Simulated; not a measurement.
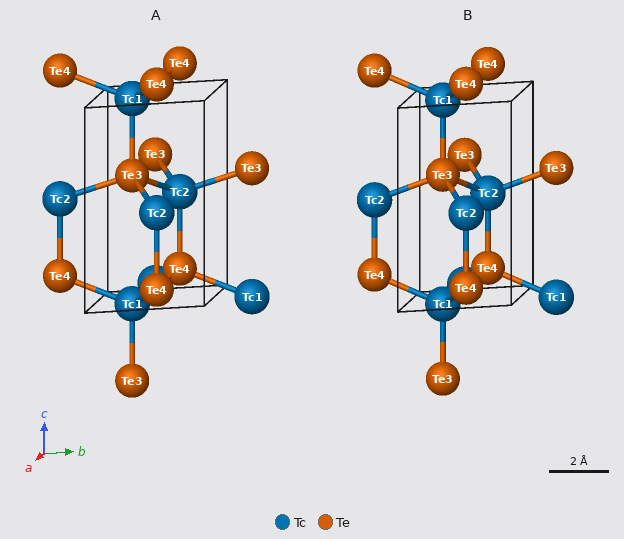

Two geometries of solid TcTe (built on the wurtzite type), drawn at one scale. One is the start of a relaxation, the other its converged end. A ball-and-stick model of the cell of the calculation, seen slightly off an axis.

These are results of DFT PBEsol, scalar-relativistic, plane waves, PAW, not measurements. Settings: plane-wave cutoff 600 eV; k-point mesh 8 × 8 × 6; occupations gaussian; smearing width 0.05 eV; collinear spin; cell and atoms relaxed; force threshold 0.01 eV/Å; at most 60 steps.

**Which geometry has the lower energy?**

Structure B is the relaxed one. The energy falls by 0.392 eV per cell of the calculation in 6 accepted moves (7 points after the start). The largest force component goes from 0.027 to 0.0021 eV/Å. The pressure goes from −9.03 to 0.00 GPa. The SCF was repeated once at an unchanged geometry on a basis and grid sized afresh for the cell, which shifted the energy by 0.2 meV per cell of the calculation at most. The largest moves relative to the cell, 0.031 Å, are those of Tc1, Tc2, Te3 and Te4. Te3 goes along +c. By element the largest moves are Te 0.031 Å, Tc 0.031 Å. The volume changes by −10.9 %, with a = b 4.317 → 4.087 Å (−5.3 %), c 7.070 → 7.025 Å (−0.6 %). Among the contacts that change: Tc1–Te4 2.645 → 2.541 Å, Tc1–Te3 2.650 → 2.571 Å. Bond angles that change, for instance: Tc1–Te4–Tc1 109.4° → 107.1°, Te4–Tc1–Te4 109.4° → 107.1°, Te3–Tc1–Te4 109.6° → 111.8°. The space group stays P6_3mc (No. 186). The program noted that the starting moments weren't kept.

The PBEsol cell relaxation behind this (4 atoms in its input) took 4.3 min of wall time on 4 threads of Arm Neoverse N1, with a peak memory of 0.89 GiB. Launch command: `dft run input.yaml --threads 4 --pin off --max-ram 4096MiB --backend cpu --events-out ev --progress --plain --runs-dir out`. The host was shared, so the time is rough. The program was a development build.
